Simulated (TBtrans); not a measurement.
# Conductance against thickness: layers of YN(001) between Ta(100) leads

Runs of layers of YN(001) between Ta(100) leads, by PBE in SIESTA and TBtrans, DZP basis; each point is a run of its own. Spin–orbit coupling is left out. Both spins are treated alike.

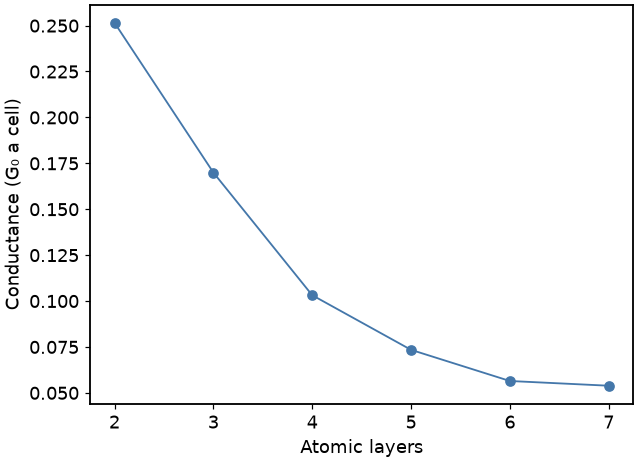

With two layers the conductance is 0.252 G₀ a cell, with seven it is 0.0538.

| Atomic layers | Conductance (G₀ a cell) |
| --- | --- |
| 2 | 0.252 |
| 3 | 0.170 |
| 4 | 0.103 |
| 5 | 0.0734 |
| 6 | 0.0564 |
| 7 | 0.0538 |

Values given without a source come from calculations.

Measured cost of this study's runs, whether or not they are used above (TBtrans, transmission, PBE, k-mesh 8×8×2, basis DZP, transverse mesh 16×16), all on 4 MPI ranks of Arm Neoverse V1, shared host:

| formula | atoms | wall time |
| --- | --- | --- |
| YTa6N | 16 | 95 s |
| Y3Ta13N3 | 19 | 97 s |
| YTa3N | 20 | 99 s |
| Y5Ta13N5 | 23 | 1.8 min |
| YTa2N | 24 | 1.8 min |
| Y7Ta13N7 | 27 | 2 min |

Each time is that of one step. Some steps read the files of earlier runs, which need not all be listed here.
